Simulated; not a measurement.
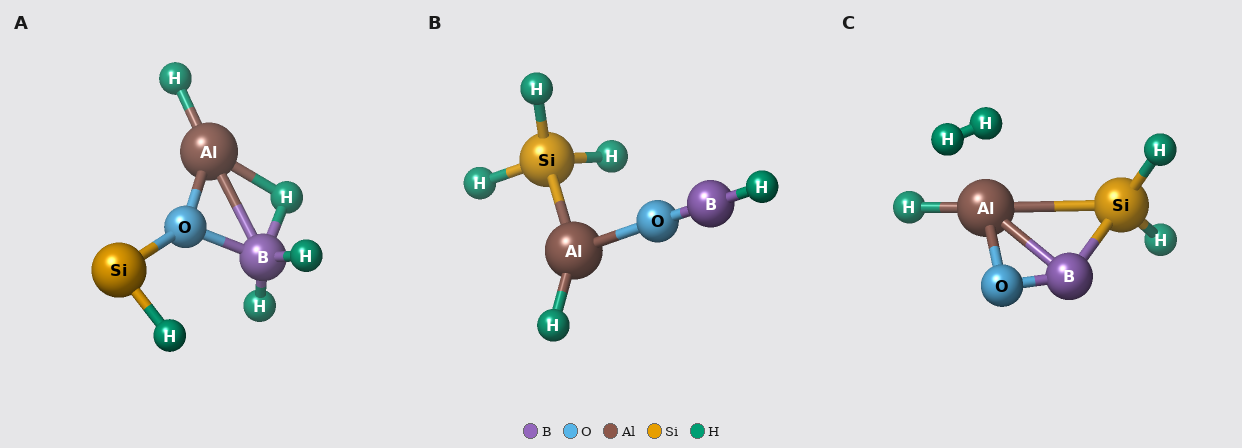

3 stationary structures of one formula. The species has charge +1 and is a spin singlet. Geometries: PBE-D4/def2-SVP. Electronic energies: PBE-D4/def2-SVP, without zero-point energy. No frequency run is at hand to confirm each as a minimum. Each is one conformer, not always the lowest.

### Which structure is the most stable?

B is lowest; C lies 1.303 eV above it, A lies 1.518 eV above it.

Run times: 3 timed runs behind this (inputs of 9 atoms) needed 19 to 98 s of wall time each, on 2 threads of Intel Xeon 6975P-C. The hosts were shared, so the times are rough. The program was a development build.
